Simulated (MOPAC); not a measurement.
# C2H4OS (thioacetic acid) at MNDOD

Aim: the vertical ionisation energy of C2H4OS (thioacetic acid) at MNDOD, from 2 runs. 

The calculation is run with MOPAC 23.2.5.

4 further runs of the same task are left out: 4 set aside as unsound or not needed.

## Step 1: The system as given

The species is C2H4OS (8 atoms), meant as a singlet with charge 0. SMILES: `CC(=O)S`. The shape was relaxed beforehand at MNDOD. This is one conformer, not always the lowest.

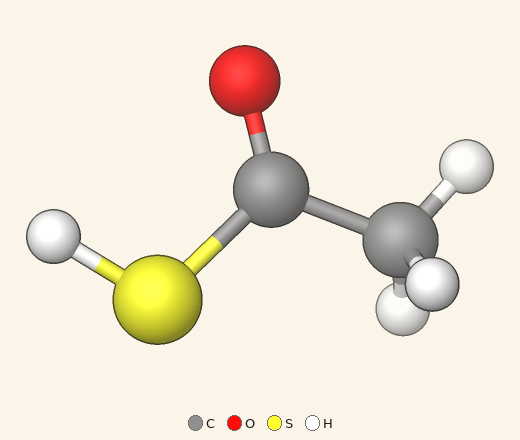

The structure, seen from a chosen angle (carbon grey, oxygen red, sulfur yellow, hydrogen white).

## Step 2: The harmonic vibrations at MNDOD

The input, calc.mop:

```
MNDOD SINGLET FORCE THERMO THREADS=1 AUX(PRECISION=6)
C2H4OS, MNDOD

C      0.004937 +1     1.095169 +1    -0.026333 +1
C      0.283388 +1    -0.402233 +1    -0.141695 +1
O      1.310823 +1    -0.868657 +1    -0.630084 +1
S     -0.994522 +1    -1.465697 +1     0.486057 +1
H      0.840741 +1     1.698157 +1    -0.434752 +1
H     -0.134531 +1     1.383545 +1     1.035993 +1
H     -0.913672 +1     1.363659 +1    -0.587785 +1
H     -0.546866 +1    -2.707599 +1     0.285921 +1
```

Command:

```bash
$ mopac calc.mop
```

calc.out:

```text
MOPAC v23.2.5
MNDOD CALCULATION RESULTS
[...]
           Empirical Formula: C2 H4 O S  =     8 atoms
      MOLECULAR POINT GROUP   :   Cs
[...]
 DIPOLE           X         Y         Z       TOTAL
 POINT-CHG.    -1.622    -1.851    -0.000     2.461
 HYBRID         0.544     0.761    -0.000     0.936
 SUM           -1.078    -1.090    -0.000     1.533
          GRADIENT NORM =   0.00265
[...]
          ZERO POINT ENERGY      37.258 KCAL/MOL
[...]
 FREQUENCY            53.43         C 1 -- H 7         +33.8% (999.0%)      0.0%
[...]
 FREQUENCY           281.36         S 4 -- H 8         +54.6% ( 96.9%)      0.0%
[...]
 FREQUENCY          2978.09         S 4 -- H 8         +99.9% (100.0%)    100.0%
[...]
 FREQUENCY          3269.94         C 1 -- H 7         +49.1% ( 72.0%)     97.4%
[...]
 FREQUENCY          3272.06         C 1 -- H 5         +60.2% ( 79.9%)     99.1%
[...]
 FREQUENCY          3343.63         C 1 -- H 5         +38.7% ( 60.3%)     97.1%
[...]
   TEMP. (K)   PARTITION FUNCTION   H.O.F.    ENTHALPY  HEAT CAPACITY ENTROPY
                                   KCAL/MOL   CAL/MOLE    CAL/K/MOL  CAL/K/MOL
 298.00  VIB.     0.9293D+01                  1443.2950     9.9437     9.2734
         ROT.     0.6928D+05                   888.3052     2.9809    25.1307
         INT.     0.6438D+06                  2331.6002    12.9246    34.4041
         TRA.     0.6420D+27                  1480.5087     4.9681    38.9022
         TOT.                      -36.695    3812.1089    17.8927    73.3062
 200.00  VIB.     0.4207D+01                   634.1055     6.5538     6.0255
         ROT.     0.3809D+05                   596.1780     2.9809    23.9420
[...]
           FORCE CONSTANT IN CARTESIAN COORDINATES (Millidynes/A)
    ATOM   CHEMICAL       X               Y               Z
   NUMBER   SYMBOL  FORCE CONSTANT  FORCE CONSTANT  FORCE CONSTANT
      1       C        8.685766        9.292100        8.778104
      2       C       12.088795       14.290756        2.618150
      3       O        6.370183       12.894151        0.356403
      4       S        6.312952        4.753952        0.202490
      5       H        1.560082        5.333274        0.687656
      6       H        1.447282        1.859578        4.193957
      7       H        1.447394        1.859350        4.194072
      8       H        4.990447        0.581759        0.044019
[...]
 * JOB ENDED NORMALLY *
[...]
```

Wall time 0.08 s (1 thread of Intel Xeon 6975P-C (Granite Rapids), shared host).

## Step 3: The doublet cation: the energy at MNDOD

The input, calc.mop:

```
MNDOD CHARGE=1 DISP 1SCF DOUBLET UHF AUX(PRECISION=9) THREADS=1
C2H4OS energy

C 0.004937 1 1.095169 1 -0.026333 1
C 0.283388 1 -0.402233 1 -0.141695 1
O 1.310823 1 -0.868657 1 -0.630084 1
S -0.994522 1 -1.465697 1 0.486057 1
H 0.840741 1 1.698157 1 -0.434752 1
H -0.134531 1 1.383545 1 1.035993 1
H -0.913672 1 1.363659 1 -0.587785 1
H -0.546866 1 -2.707599 1 0.285921 1
```

Command:

```bash
$ mopac calc.mop
```

calc.out:

```text
MOPAC v23.2.5
MNDOD CALCULATION RESULTS
[...]
           Empirical Formula: C2 H4 O S  =     8 atoms
      MOLECULAR POINT GROUP   :   Cs
[...]
     SCF FIELD WAS ACHIEVED
[...]
                              SUM =        178.61168 KCAL/MOL = FINAL HEAT OF FORMATION
          TOTAL ENERGY            =       -813.74827 EV
          ELECTRONIC ENERGY       =      -2261.09224 EV
          CORE-CORE REPULSION     =       1447.34397 EV
          COSMO AREA              =        107.19 SQUARE ANGSTROMS
          COSMO VOLUME            =         92.39 CUBIC ANGSTROMS
          IONIZATION POTENTIAL    =         16.609137 EV
          ALPHA SOMO LUMO (EV)    =        -16.774 -5.737
          BETA  SOMO LUMO (EV)    =        -16.609 -9.013
          NO. OF ALPHA ELECTRONS  =         12
          NO. OF BETA  ELECTRONS  =         11
          MOLECULAR WEIGHT        =         76.1130         POINT GROUP:  Cs
[...]
                             CARTESIAN COORDINATES
   1    C        0.004937000     1.095169000    -0.026333000
   2    C        0.283388000    -0.402233000    -0.141695000
   3    O        1.310823000    -0.868657000    -0.630084000
   4    S       -0.994522000    -1.465697000     0.486057000
   5    H        0.840741000     1.698157000    -0.434752000
   6    H       -0.134531000     1.383545000     1.035993000
   7    H       -0.913672000     1.363659000    -0.587785000
   8    H       -0.546866000    -2.707599000     0.285921000
           Empirical Formula: C2 H4 O S  =     8 atoms
      MOLECULAR POINT GROUP   :   Cs
[...]
              NET ATOMIC CHARGES AND DIPOLE CONTRIBUTIONS
  ATOM NO.   TYPE          CHARGE      No. of ELECS.   s-Pop       p-Pop       d-Pop
    1          C           0.009083        3.9909     1.22190     2.76902
    2          C          -0.062604        4.0626     1.30861     2.75400
    3          O          -0.089256        6.0893     1.88770     4.20156
    4          S           1.004435        4.9956     1.74105     3.18738     0.06713
    5          H           0.085729        0.9143     0.91427
    6          H           0.053513        0.9465     0.94649
    7          H           0.053561        0.9464     0.94644
    8          H          -0.054460        1.0545     1.05446
 DIPOLE           X         Y         Z       TOTAL
 POINT-CHG.    -4.707    -1.209     2.279     5.368
 HYBRID         0.918    -0.571    -0.435     1.165
 SUM           -3.789    -1.781     1.844     4.575
[...]
                    (S**2)  =    0.784463
[...]
 * JOB ENDED NORMALLY *
[...]
```

Run time: 0.04 s. Hardware: 1 thread of Intel Xeon 6975P-C (Granite Rapids), shared host.

## Step 4: Results

At MNDOD:

```
                                          quantity           value
                   run 2, MNDOD: heat of formation  -36.7 kcal/mol
          run 2, MNDOD: lowest harmonic wavenumber         53 cm⁻¹
         run 2, MNDOD: highest harmonic wavenumber       3344 cm⁻¹
                   run 2, MNDOD: zero-point energy    155.9 kJ/mol
                      doublet cation: total energy    -29.90470 Eh
        doublet cation: HOMO energy (over α and β)       -16.61 eV
        doublet cation: LUMO energy (over α and β)        -9.01 eV
                 doublet cation: heat of formation  178.6 kcal/mol
                              doublet cation: ⟨S²⟩           0.784
vertical ionisation energy (to the doublet cation)        9.337 eV
```

What this shows: Removing an electron at fixed nuclei costs 9.34 eV (901 kJ/mol). All 18 modes (run 2, MNDOD) are real, so the shape is a minimum at this level.
